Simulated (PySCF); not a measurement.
## C4H5B: one change and its effect

System: C4H5B, SMILES BC(=C)C#C.
Method of run 1: GIAO PBE0/6-31G* NMR shielding, non-relativistic, gas phase (PySCF 2.14.0).

The geometry comes from this level: PBE0-D3(BJ)/def2-SVP. Text and figures count atoms from 1; the logs count them from 0 in places.

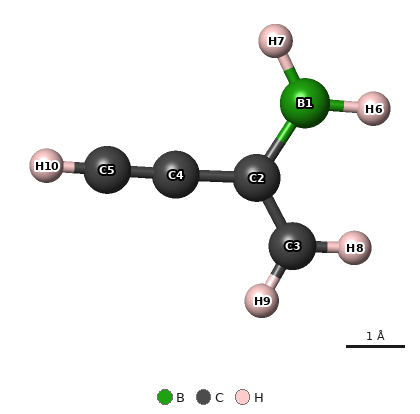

The structure as given in the input (ball-and-stick view, seen at a tilt; atoms are numbered from 1 in the order of the input). Bond lengths as drawn: B–C 1.55 Å, B–H 1.21 Å, C–C 1.21 to 1.43 Å and C–H 1.07 to 1.10 Å.

**Input, run 1**
```
{"job": {"kind": "nmr", "xc": "PBE0", "basis": "6-31G*", "pop": true}, "charge": 0, "multiplicity": 1}
B     -1.014684     1.226969     0.382288
C     -0.262867    -0.087448     0.032980
C     -0.936344    -1.262365     0.110121
C      1.115192    -0.058014    -0.350939
C      2.284023    -0.000417    -0.672923
H     -2.185229     1.159219     0.677961
H     -0.452607     2.294078     0.368001
H     -1.989863    -1.271277     0.401003
H     -0.463404    -2.225349    -0.109801
H      3.318752     0.051266    -0.956602
```

The first line tells a small driver script what to run in PySCF; the rest is the geometry in Å.

Launched with:
```bash
OMP_NUM_THREADS=1 python <driver script> task.json out
```

Hardware: 1 CPU thread, shared host.

**Output (run 1)**
```
coarse grid: 8536 points
cycle   1  E = -179.9354307773  dE =  4.300e-01  |g| = 3.159e-01  |ddm| = 3.291e+00
cycle   2  E = -179.9408124159  dE = -5.382e-03  |g| = 2.811e-01  |ddm| = 7.603e-01
cycle   3  E = -179.9623366881  dE = -2.152e-02  |g| = 1.060e-01  |ddm| = 3.961e-01
cycle   4  E = -179.9654405219  dE = -3.104e-03  |g| = 2.133e-02  |ddm| = 1.062e-01
cycle   5  E = -179.9655641074  dE = -1.236e-04  |g| = 4.523e-03  |ddm| = 2.373e-02
cycle   6  E = -179.9655699067  dE = -5.799e-06  |g| = 1.619e-03  |ddm| = 7.515e-03
final grid: 82904 points
cycle   7  E = -179.9263213743  dE = -1.518e-05  |g| = 6.322e-03  |ddm| = 2.528e-02
cycle   8  E = -179.9262991058  dE =  2.227e-05  |g| = 1.114e-02  |ddm| = 1.607e-02
cycle   9  E = -179.9263318405  dE = -3.273e-05  |g| = 2.326e-03  |ddm| = 1.093e-02
cycle  10  E = -179.9263332509  dE = -1.410e-06  |g| = 1.947e-04  |ddm| = 2.083e-03
cycle  11  E = -179.9263332594  dE = -8.548e-09  |g| = 9.501e-05  |ddm| = 2.778e-04
cycle  12  E = -179.9263332617  dE = -2.288e-09  |g| = 4.043e-05  |ddm| = 1.205e-04
cycle  13  E = -179.9263332622  dE = -4.337e-10  |g| = 5.732e-06  |ddm| = 3.790e-05
converged SCF energy = -179.9263332622

GIAO shielding tensors (ppm)
atom      isotropic    diamagn.    paramagn.     s11        s22        s33       span
  0 B       40.943     197.703    -156.761     -8.141      8.448    122.521    130.662
  1 C       61.903     254.355    -192.452    -45.251     47.940    183.020    228.271
  2 C       36.432     257.408    -220.977    -75.838     30.151    154.983    230.821
  3 C      117.500     244.107    -126.606     23.311     32.703    296.487    273.176
  4 C      113.250     283.579    -170.329     68.408     69.852    201.490    133.082
  5 H       24.917      29.984      -5.066     19.954     27.237     27.561      7.608
  6 H       24.755      29.485      -4.730     19.724     27.049     27.492      7.768
  7 H       25.092      29.866      -4.774     21.899     25.321     28.055      6.156
  8 H       24.875      29.373      -4.498     20.620     25.132     28.873      8.254
  9 H       28.880      31.079      -2.199     25.687     26.138     34.814      9.127
```

For run 2 the input was changed thus:
```diff
-"basis": "6-31G*"
+"basis": "aug-cc-pVDZ"
```

What does this change do to the results?

The total energy of run 2 is 14.4 kcal/mol lower, which measures the change of settings and not a stability. The HOMO goes from −7.10 to −7.40 eV. The LUMO goes from −2.07 to −2.42 eV. The dipole moment goes from 1.19 to 1.15 D. Of all shieldings, the largest change is that of C2, by −5.4 ppm. Diffuse functions give room to the loosely bound empty orbitals, which lowers the LUMO. The SCF takes 12 iterations against 13. The basis functions go from 80 to 160.

**Output (run 2)**
```
coarse grid: 8536 points
cycle   1  E = -179.9125111758  dE =  4.475e-01  |g| = 2.878e-01  |ddm| = 1.482e+01
cycle   2  E = -179.9143159790  dE = -1.805e-03  |g| = 2.762e-01  |ddm| = 2.496e+00
cycle   3  E = -179.9363289220  dE = -2.201e-02  |g| = 9.487e-02  |ddm| = 9.622e-01
cycle   4  E = -179.9387388144  dE = -2.410e-03  |g| = 2.443e-02  |ddm| = 2.561e-01
cycle   5  E = -179.9388960271  dE = -1.572e-04  |g| = 5.449e-03  |ddm| = 9.436e-02
cycle   6  E = -179.9389035106  dE = -7.483e-06  |g| = 3.014e-03  |ddm| = 2.811e-02
final grid: 82904 points
cycle   7  E = -179.9492405992  dE = -1.633e-05  |g| = 7.220e-03  |ddm| = 2.227e-01
cycle   8  E = -179.9492080262  dE =  3.257e-05  |g| = 1.347e-02  |ddm| = 6.650e-02
cycle   9  E = -179.9492533112  dE = -4.528e-05  |g| = 2.197e-03  |ddm| = 3.211e-02
cycle  10  E = -179.9492547120  dE = -1.401e-06  |g| = 1.616e-04  |ddm| = 6.132e-03
cycle  11  E = -179.9492547186  dE = -6.592e-09  |g| = 6.047e-05  |ddm| = 8.798e-04
cycle  12  E = -179.9492547195  dE = -8.812e-10  |g| = 1.585e-05  |ddm| = 2.846e-04
converged SCF energy = -179.9492547195

GIAO shielding tensors (ppm)
atom      isotropic    diamagn.    paramagn.     s11        s22        s33       span
  0 B       36.001     228.112    -192.111    -16.503      3.514    120.992    137.496
  1 C       56.542     212.084    -155.542    -54.810     41.292    183.145    237.954
  2 C       34.303     218.771    -184.467    -80.566     26.083    157.394    237.960
  3 C      114.360     281.627    -167.267     15.831     29.057    298.192    282.362
  4 C      114.212     243.458    -129.246     70.341     72.757    199.537    129.196
  5 H       24.303      28.245      -3.942     19.031     26.826     27.052      8.022
  6 H       24.176      28.558      -4.383     18.763     26.542     27.222      8.458
  7 H       24.296      34.740     -10.445     20.777     24.718     27.392      6.615
  8 H       23.907      34.684     -10.776     19.312     24.420     27.991      8.678
  9 H       28.123      32.526      -4.402     24.662     25.252     34.456      9.794
```

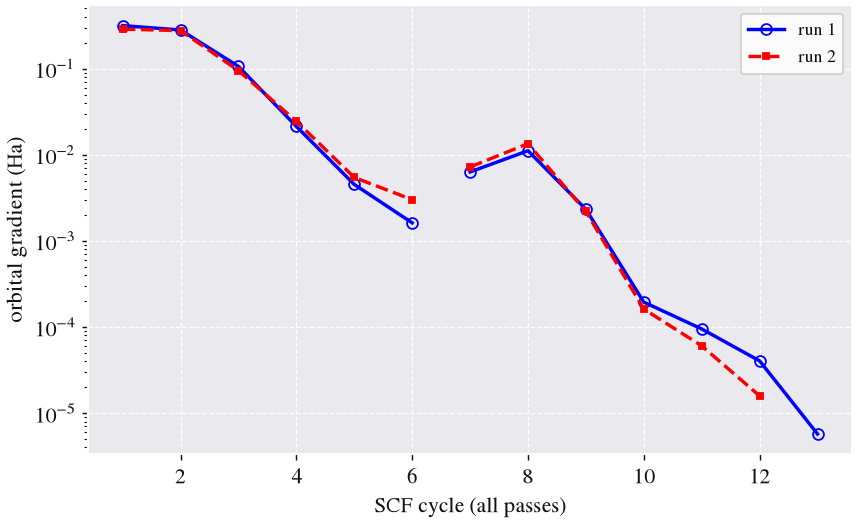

Convergence of the two runs: orbital gradient against the SCF cycle. A break in a curve parts two SCF passes (coarse and final grid). Run 1 takes 13 cycles in all, and run 2 takes 12.

**The two runs side by side**

```tsv
quantity	run 1	run 2
outcome	converged	converged
total energy (hartree)	−179.926333	−179.949255
HOMO (eV)	−7.10	−7.40
LUMO (eV)	−2.07	−2.42
dipole moment (D)	1.19	1.15
shielding of B1 (ppm)	40.9	36.0
shielding of C2 (ppm)	61.9	56.5
shielding of C3 (ppm)	36.4	34.3
shielding of C4 (ppm)	117.5	114.4
shielding of C5 (ppm)	113.3	114.2
shielding of H8 (ppm)	25.1	24.3
shielding of H9 (ppm)	24.9	23.9
SCF iterations	13	12
basis functions	80	160
wall time (shared host)	5 s	13 s
```

Hardware for the timed runs behind this: one thread of Arm Neoverse V1. The machines were shared with other jobs.
